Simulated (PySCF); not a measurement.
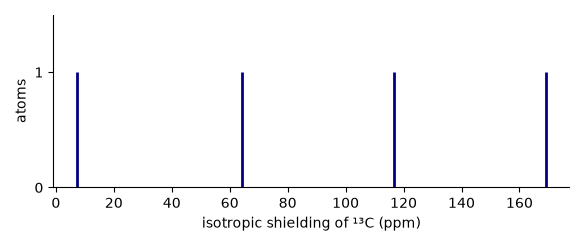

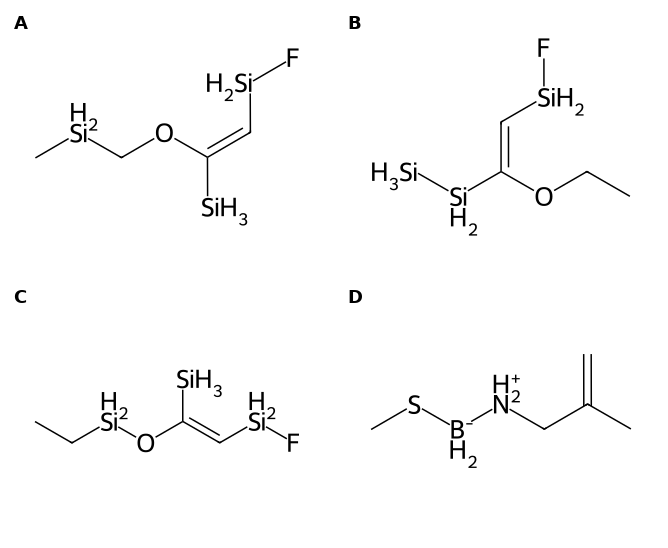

The sticks are computed shieldings of one of the molecules, for one fixed geometry (GFN2-xTB) with near-equal lines merged to their mean. Low shielding means a high chemical shift. Method: GIAO PBE0/pcSseg-1 NMR shielding, non-relativistic, gas phase (PySCF 2.14.0).

**Which molecule gives this pattern?**

B, `CCO/C(=C\[SiH2]F)[SiH2][SiH3]`. Its 4 C atoms give lines at 7.2, 64.3, 116.7, 169.1 ppm.

The geometry is semi-empirical. Around B, Si such bond lengths and angles can be off by a tenth of an ångström or more and by several degrees, and values that hang on the shape move with them.

Cost: 4 timed runs behind this (PBE0/pcSseg-1 NMR shielding; inputs of 22 atoms) took 44 to 66 s of wall time each, on one thread of Arm Neoverse V1 or Arm Neoverse V2. The hosts were shared with other jobs.
